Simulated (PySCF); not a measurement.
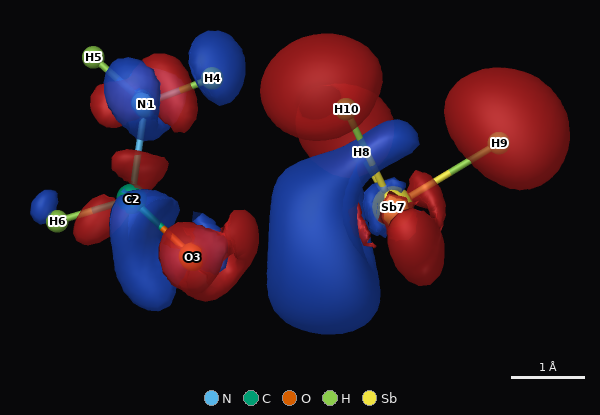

Figure. CH6NOSb, SMILES `NC=O.[SbH3]`. Density of the complex less the densities of the two fragments at the same geometry, ±0.004 e/Å³ (red: gain, blue: loss). Fragment A: H3CNO (atoms 1–6); fragment B: SbH3.

Computed with PySCF, BP86/def2-SVPD, geometry: GFN2-xTB. Core potentials replace the inner electrons of Sb; spin–orbit coupling isn't included. GFN2-xTB bond lengths at metals and heavier atoms can be off by up to 0.1 Å and shapes distorted, which carries into these values.

Coordinates in Å:

```
N1      -2.5983    0.9554    0.0254
C2      -2.6047   -0.3775   -0.0468
O3      -1.6252   -1.0768    0.0606
H4      -1.7058    1.4095    0.1621
H5      -3.4268    1.5114   -0.0858
H6      -3.6101   -0.8043   -0.2103
Sb7      1.0312   -0.0185    0.0025
H8       0.2963    0.8185   -1.2838
H9       2.3458    1.0709   -0.1541
H10      0.3288    1.1276    1.0612
```

Question: Which way does charge flow?

Answer: Hirshfeld charges show 0.033 e passing from A to B. By Hirshfeld charges, electrons gather most on H9 (−0.035 e) and leave Sb7 most (+0.039 e); 0.15 e is displaced in all, which induces a dipole of 1.34 D.

Question: What is the interaction energy, and which contacts carry it?

Answer: The counterpoise-corrected interaction energy of the frozen fragments is +0.1 kcal/mol without dispersion correction and −3.4 kcal/mol with D3(BJ). The pair geometry is semi-empirical, not a minimum at this level. Contacts: O3···Sb7, 2.86 Å, ρ = 0.021 a.u.; H4···H10, H···H contact, 2.24 Å, ρ = 0.009 a.u. The pose is a local one from a semi-empirical search, not shown to be the most stable.

Cost: the PySCF run behind this (10 atoms in its input) took 55 s (wall time) on one thread of Arm Neoverse V2. The host was shared with other jobs.
